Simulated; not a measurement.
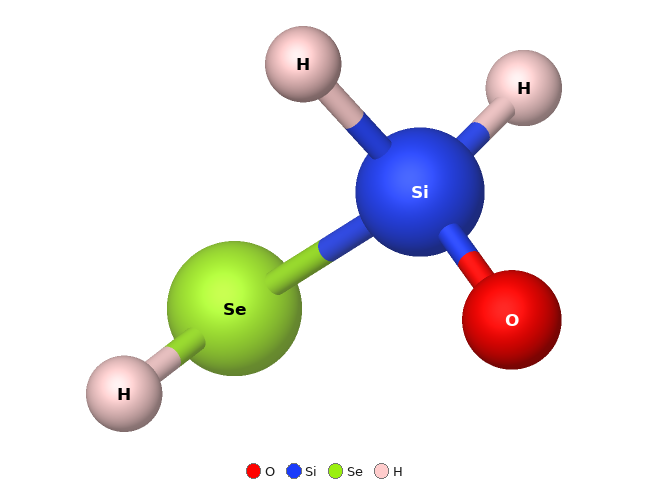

Simulated data, not a measurement (program: the program).

State: charge −1, singlet.

Description:

It has 6 atoms: 3 hydrogen, 1 oxygen, 1 selenium and 1 silicon (H3OSeSi(-)). Its SMILES string is `[O-][SiH2][SeH]`. It has no ring. Among its groups: Si–H bond, Si–O bond. This geometry has C1 symmetry. Coordination, clear cases only: 1 Se bent.

The PBE0-D4/def2-TZVPD relaxation behind this (6 atoms in its input) took 79 s of wall time on 2 threads of Arm Neoverse V1. The host was shared, so the time is rough. The program was a development build.
